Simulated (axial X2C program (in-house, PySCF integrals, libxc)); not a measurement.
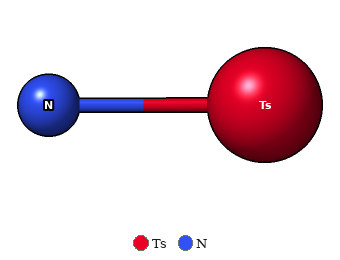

**Figure 1.** The molecule at the reference distance of 2.750 Å.

Relativistic diatomic calculation, with input and output: TsN⁻

System: TsN⁻, single determinant with Ω = 3/2. The distance is the PBE0 minimum at charge −1.
Method: expectation values, HF and Kohn-Sham, two-component X2C with atomic mean-field Coulomb and Gaunt terms, Ts dyall-acv3z, N dyall-av3z (cores contracted) (axial X2C program (in-house, PySCF integrals, libxc)).

### Input file
```
{"zs": [117, 7], "q": -1, "bas": ["dyall-acv3z", "dyall-av3z"], "r0": 2.36, "levels": ["PBE0", "HF", "BP86", "PBE", "PBE50"], "nst": 3}
```

The line is the task of a batch: nuclear charges, charge, bases, the levels to run, a first guess of the distance and further settings. This report covers the levels named above. The log is that of the reference distance, started from orbitals converged before.

Hardware: 1 thread of Arm Neoverse N1, 16 GiB of memory available, shared host.

Launched within a batch (the task file carries these settings):
```bash
python <driver script> task.json out
```

### Output
```
two-component X2C + atomic mean field  PBE0
basis functions 255  fitting functions 1247  grid points 5083
iter        total energy     max residual
   1     -53464.142248014     7.51e-06
   2     -53464.142248016     7.98e-06
   3     -53464.142248018     3.77e-06
   4     -53464.142248019     1.78e-06
converged
one-electron -71709.52866195  Coulomb 18963.16622589  exact exchange -195.58597204  xc functional -606.46618913  nuclear repulsion 157.59859482  atomic mean-field constant -73.32624560
```

### Expectation values by level of theory

```tsv
quantity	PBE0	HF	BP86	PBE	PBE50
effective field for an electron dipole moment (GV/cm)	273	317	236	237	301
field gradient at the first nucleus (a.u.)	11.6	5.62	10.2	10.4	11.9
field gradient at the second nucleus (a.u.)	−0.567	−0.212	−0.424	−0.426	−0.528
A∥/gI, first nucleus (MHz)	1900	2230	2170	2110	1850
A∥/gI, second nucleus (MHz)	−10.7	54.5	−24.2	−20.9	4.67
```

Each column comes from one determinant, in a basis with contracted cores. The levels disagree widely: A∥/gI at the second nucleus runs from −24.2 to 54.5 MHz, the field gradient at the first nucleus runs from 5.62 to 11.9 a.u. and the field gradient at the second nucleus runs from −0.567 to −0.212 a.u. They may not all have settled in the same state, and these values aren't reliable properties of the molecule.

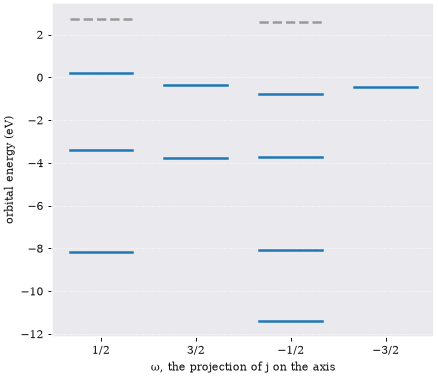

**Figure 2.** Orbital energies (PBE0) near the frontier at 2.75 Å, filled (solid) and empty (dashed). The highest filled spinor (1/2; 73 % Ts p, 14 % N p) lies at 0.21 eV, the lowest empty one (−1/2; 45 % Ts p, 30 % N p) at 2.59 eV. A filled level above zero is held only by the finite basis .

### Results in brief

- outcome: converged; the levels of theory disagree widely; a filled level lies above zero
- wall time: 12 s
- peak memory: 0.53 GiB

### Remarks

The highest filled level (PBE0, up to 0.21 eV) lies above zero. That is common for anions, where the functional's self-interaction leaves the outer electrons unbound; only the finite basis holds them, so such levels depend on it.
